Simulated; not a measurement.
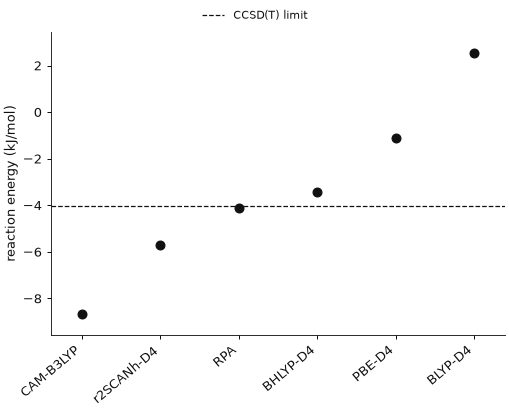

Electronic reaction energy of SiSbNH₅OCl (N[Si](O)(Cl)[SbH2]) + SiH₄ ([SiH4]) → SiNH₄OCl (N[SiH](O)Cl) + SiSbH₅ ([SiH3][SbH2]) (SMILES in brackets) at several levels (functionals in def2-TZVPP unless a basis is named), isolated molecules at PBE0-D4 triple-zeta geometries, minima by their frequencies, no zero-point or thermal terms. The line is frozen-core CCSD(T) at the basis limit (MP2 extrapolated from triple and quadruple zeta, plus CCSD(T) less MP2 in a smaller set). RPA holds a correlation term that converges slowly with the basis, so part of the distance to the limit is basis error. No dispersion term is added to CAM-B3LYP. Core potentials past Kr.

> What range do the values span, the line included?

From −8.7 kJ/mol (CAM-B3LYP) to 2.6 kJ/mol (BLYP-D4).

> Give the values.

```csv
level,kJ/mol,less CCSD(T) limit
CAM-B3LYP,−8.7,−4.6
r2SCANh-D4,−5.7,−1.6
RPA,−4.1,−0.1
BHLYP-D4,−3.4,0.6
PBE-D4,−1.1,2.9
BLYP-D4,2.6,6.6
CCSD(T) limit,−4.1,0.0
```

Note: outer-core shells are correlated without core-valence functions, which makes the correlated values less sure; spin-orbit coupling is left out, and with Sb it can shift these values.
